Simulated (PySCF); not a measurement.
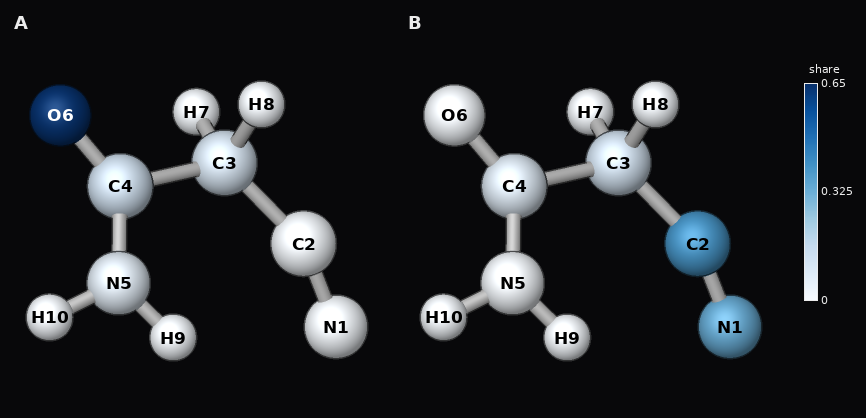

Each panel colours the atoms by their Löwdin share in one orbital (up to four of the largest shares; other atoms are shown as zero). Geometry: a frame of a GFN2-xTB molecular-dynamics simulation, not a minimum. Method: PBE0/def2-SVPD (PySCF 2.14.0).

The panels show the HOMO, LUMO, in some order. Which is which?

Answer. A: HOMO, −8.25 eV; O6 0.64, C4 0.11, C3 0.09, N5 0.06
B: LUMO, −0.61 eV; C2 0.39, N1 0.33, C3 0.11, C4 0.07

The TDDFT PBE0/def2-SVPD run behind this (10 atoms in its input) took 29 s on one thread (processor not recorded).
